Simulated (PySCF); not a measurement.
## EPR calculation, with input and output: Si3NH9O3 (charge −1)

System: Si3NH9O3, charge −1, multiplicity 2.
Method: UKS B3LYP, IGLO-III on N O Si, pcH-1 on H, non-relativistic, mean-field spin-orbit, GIAO (PySCF 2.14.0).

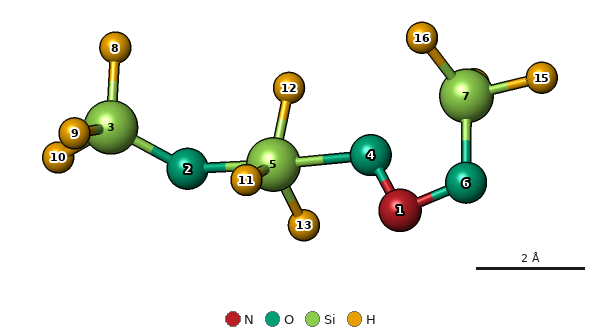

*The structure as given in the input (ball-and-stick view, seen at a tilt; atoms are numbered from 1 in the order of the input).*

**Results in brief**

```csv
quantity,value
outcome,converged
total energy,−1154.596602 hartree
⟨S²⟩,0.754
isotropic g,2.0044
hardware,"1 CPU thread, shared host"
wall time,2.7 min
peak memory,1.4 GiB
```

**The input**
```
{"job": {"kind": "epr"}, "charge": -1, "multiplicity": 2}
N     -1.907838     0.411650    -1.732381
O      1.288513    -2.016244     0.540778
Si     2.869999    -2.085321     0.877328
O     -1.187922     0.575764    -0.622696
Si     0.119919    -0.813000    -0.053353
O     -2.691029     1.538131    -1.723397
Si    -2.219231     2.394557    -0.289453
H      3.314796    -1.110057     1.938626
H      3.762899    -1.825892    -0.310344
H      3.250419    -3.448670     1.386763
H      0.799541    -0.579090    -1.369647
H      0.335025     0.169748     1.059144
H     -1.032680    -1.761095    -0.008826
H     -2.627995     1.887981     1.060875
H     -3.186388     3.547460    -0.500672
H     -0.899412     3.102827    -0.230331
```

The first line tells a small driver script what to run in PySCF; the rest is the geometry in Å.

Launched with:
```bash
OMP_NUM_THREADS=1 python <driver script> task.json out
```

**What the program printed**
```
UKS, coarse grid
  cycle   1  E = -1154.31670046  |g| = 9.13e-01
  cycle   2  E = -1153.34931923  |g| = 1.82e+00
  cycle   3  E = -1154.58768968  |g| = 1.50e-01
  cycle   4  E = -1154.59275558  |g| = 1.07e-01
  cycle   5  E = -1154.59639095  |g| = 2.94e-02
  cycle   6  E = -1154.59664977  |g| = 9.88e-03
  cycle   7  E = -1154.59668913  |g| = 2.92e-03
  cycle   8  E = -1154.59669079  |g| = 2.08e-03
  cycle   9  E = -1154.59669330  |g| = 5.92e-04
UKS, final grid
  cycle   1  E = -1154.59660179  |g| = 1.04e-03
  cycle   2  E = -1154.59660040  |g| = 2.26e-03
  cycle   3  E = -1154.59660218  |g| = 1.58e-04
  cycle   4  E = -1154.59660219  |g| = 4.86e-05
  cycle   5  E = -1154.59660219  |g| = 3.36e-05
  cycle   6  E = -1154.59660219  |g| = 1.26e-05
E = -1154.59660219 Eh   <S^2> = 0.7541 (exact 0.7500)
g shifts (ppm)      1          2          3
  rmc          -284       -284       -284
  gc            -20         61         51
  oz_so         -92       2860       4323
  total        -396       2636       4090
hyperfine (MHz)  atom isotope    a_iso     a_fc   dipolar eigenvalues
    0   14N      38.16      38.19    -42.16    -40.29     82.46
    1   17O       0.62       0.62     -0.22      0.09      0.13
    2  29Si       0.08       0.08     -0.15      0.07      0.08
    3   17O     -19.99     -19.95    -64.31     31.33     32.98
    4  29Si       0.53       0.53     -0.95      0.29      0.65
    5   17O     -10.94     -10.89    -40.65     19.30     21.35
    6  29Si       9.51       9.50     -1.07      0.41      0.66
    7    1H       0.01       0.01     -0.30     -0.30      0.60
    8    1H      -0.00      -0.00     -0.33     -0.32      0.65
    9    1H       0.00       0.00     -0.22     -0.22      0.43
   10    1H       1.70       1.70     -3.13     -2.68      5.80
   11    1H      -2.80      -2.80     -2.56     -2.14      4.69
   12    1H       1.95       1.94     -3.17     -2.68      5.85
   13    1H      16.93      16.93     -2.41     -2.18      4.59
   14    1H      -2.66      -2.67     -1.96     -1.93      3.88
   15    1H      16.54      16.54     -2.41     -2.18      4.59
```

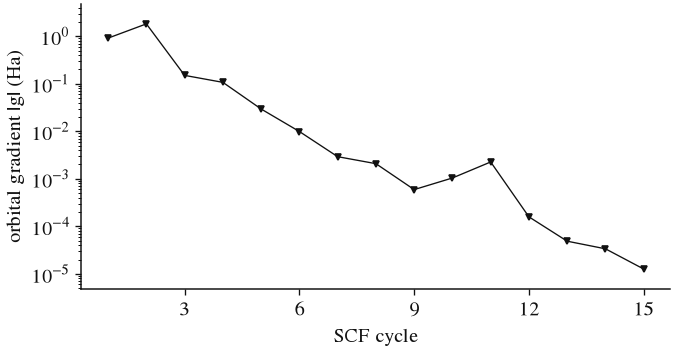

*Convergence of the self-consistent field: orbital gradient |g| against the SCF cycle.*

All cycles printed in the log are drawn one after another.

Hardware used: one thread of Arm Neoverse V1. The machine was shared with other jobs.
